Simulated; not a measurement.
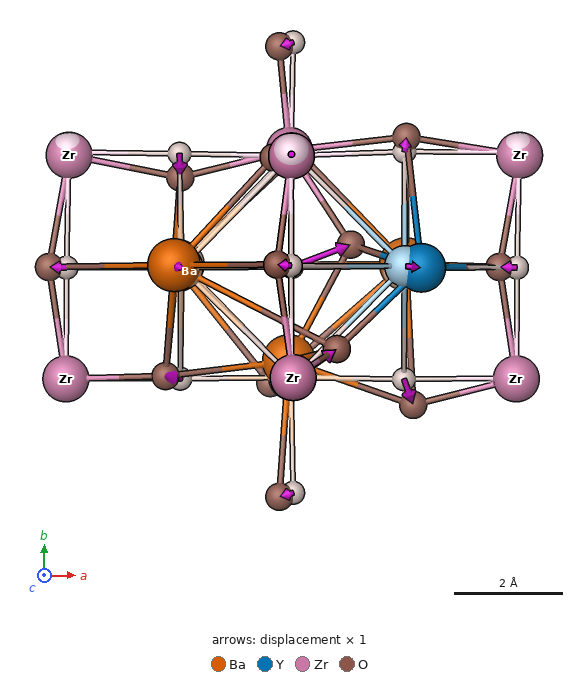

This is a relaxation of a defect cell of composition Ba$_{8}$YZr$_{7}$O$_{24}$. The starting structure is drawn faded, the final one solid; purple arrows show the displacements, at their true length.

The picture is a ball-and-stick view of the atoms within 5.0 Å of the atom that moves most (axes of the cell of the calculation (origin shifted)), seen along the c axis.

All numbers below come from DFT, PBEsol, PAW, plane waves. (plane-wave cutoff 420 eV; k-point mesh 1 × 1 × 1; mesh shifted by (0.25, 0.25, 0.25); collinear spin; atoms relaxed in a fixed cell; force threshold 0.03 eV/Å; at most 80 steps)

Q: Which element moves most?

A: Oxygen: up to 1.21 Å, against 0.31 Å for barium.

Q: What happened in the run?

A: The largest move is that of an O atom, 1.21 Å along [3 1 1]. By element the largest moves are O 1.21 Å, Ba 0.31 Å, Y 0.30 Å, Zr 0.11 Å. The cell doesn't change. Near-neighbour distances that change, for instance: Ba–O 2.930 → 4.160 Å, Ba–O 2.937 → 3.825 Å, O–Y 2.938 → 2.191 Å, O–Y 2.958 → 2.256 Å. Bonds break: Ba–O (2.93 → 4.16 Å), Ba–O (2.94 → 3.83 Å). Among the angles between lasting bonds that change: Ba–O–Zr 178.8° → 117.6°, Y–O–Zr 90.4° → 125.2°, O–Ba–O 91.1° → 121.5°. After 24 geometry steps the energy has fallen by 7.810 eV per cell of the calculation. Largest force component: 7.1 eV/Å at the start, 0.024 eV/Å at the end. The run took 5.4 min on 7 threads of Arm Neoverse-V2, peak memory 1.8 GiB.

Limits of the set-up: the periodic images lie only 8.4 Å apart, so the values are limited by the cell's size.
